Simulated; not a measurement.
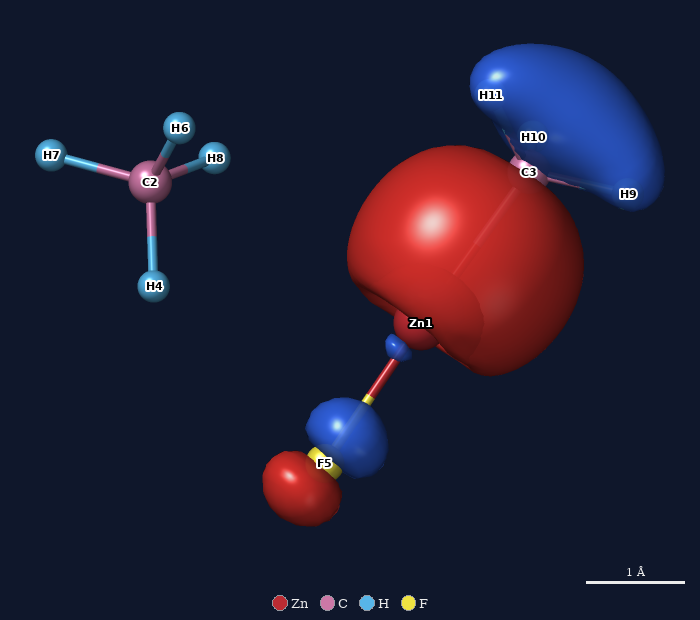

*CH3FZn···CH4. The HOMO at ±0.15 Å⁻³ᐟ² (red and blue are the two phases), seen at a tilt.*

The product side of a reaction path; geometry: PBE0-D4/def2-TZVP.

Computed with an electronic-structure code, RKS PBE0-D4/def2-TZVPP.

The calculation's input:

```
crystal:
  periodic: [false, false, false]
  atoms:
    - {symbol: Zn, position_ang: [-1.189797, 0.226180, -0.930647]}
    - {symbol: C, position_ang: [1.492050, 1.061994, 0.671825]}
    - {symbol: C, position_ang: [-1.277156, -1.587326, -0.324788]}
    - {symbol: H, position_ang: [0.982209, 1.779103, 0.026287]}
    - {symbol: F, position_ang: [-1.143563, 1.886071, -1.510074]}
    - {symbol: H, position_ang: [0.835088, 0.757175, 1.487487]}
    - {symbol: H, position_ang: [2.381445, 1.532179, 1.090795]}
    - {symbol: H, position_ang: [1.793367, 0.184632, 0.097760]}
    - {symbol: H, position_ang: [-2.193667, -2.068008, -0.670811]}
    - {symbol: H, position_ang: [-0.423363, -2.152099, -0.703818]}
    - {symbol: H, position_ang: [-1.256613, -1.619900, 0.766085]}
basis:
  gaussian: {orbitals: def2-TZVPP}
hamiltonian: {xc: pbe0, dispersion: d4}
output: {orbitals: {seedname: orbitals}}
```

Command:

```sh
dft run in.yaml --threads 8 --pin off --events-out ev --progress --plain --max-ram 19148MiB
```

**Describe this orbital and give its energy.**

It lies mainly on C3 (about 45 %) and Zn1 (about 30 %). Its energy is −8.68 eV.

Timing: the PBE0-D4/def2-TZVPP run behind this (11 atoms in its input) took 2 s of wall time on 8 threads of Arm Neoverse V2. The host was shared, and the program was a development build.
